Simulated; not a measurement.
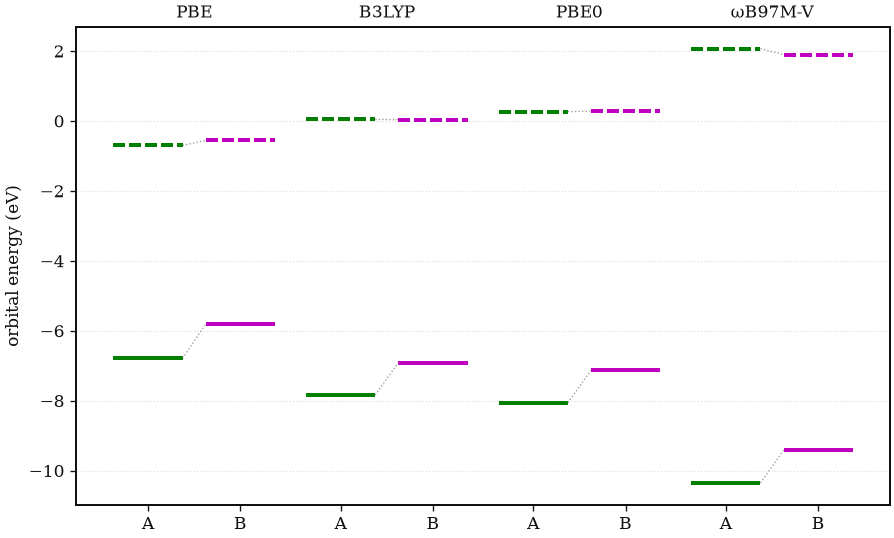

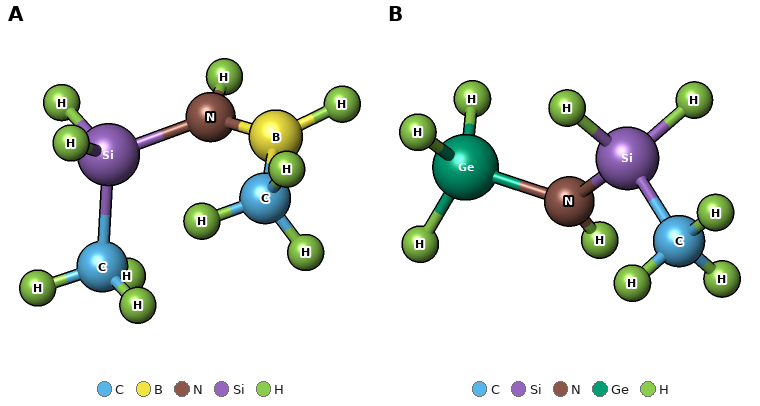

One change: A, C₂H₁₀BNSi (SMILES CBN[SiH2]C), becomes B, CH₉GeNSi (SMILES C[SiH2][NH][GeH3]). CH₄B (bound through B) on N is replaced by GeH₃. HOMO (solid) and LUMO (dashed) computed in def2-TZVPP at PBE0-D4/def2-TZVP geometries, both minima by their frequencies, gas phase. Empty levels above zero depend strongly on the basis.

What does the change do to HOMO and LUMO?

PBE: the HOMO rises by 0.99 eV, the LUMO rises by 0.14 eV, and the separation goes from 6.09 to 5.25 eV. B3LYP: the HOMO rises by 0.93 eV, the LUMO hardly moves, and the separation goes from 7.88 to 6.95 eV. PBE0: the HOMO rises by 0.93 eV, the LUMO rises by 0.02 eV, and the separation goes from 8.33 to 7.42 eV. ωB97M-V: the HOMO rises by 0.93 eV, the LUMO falls by 0.17 eV, and the separation goes from 12.42 to 11.32 eV.

Do the functionals agree on the effect?

Not on every direction; the HOMO shift lies between 0.93 and 0.99 eV and the LUMO shift between −0.17 and 0.14 eV, while the separations themselves differ by up to 6.3 eV between functionals.

Known limits of this run: one conformer of each flexible molecule.
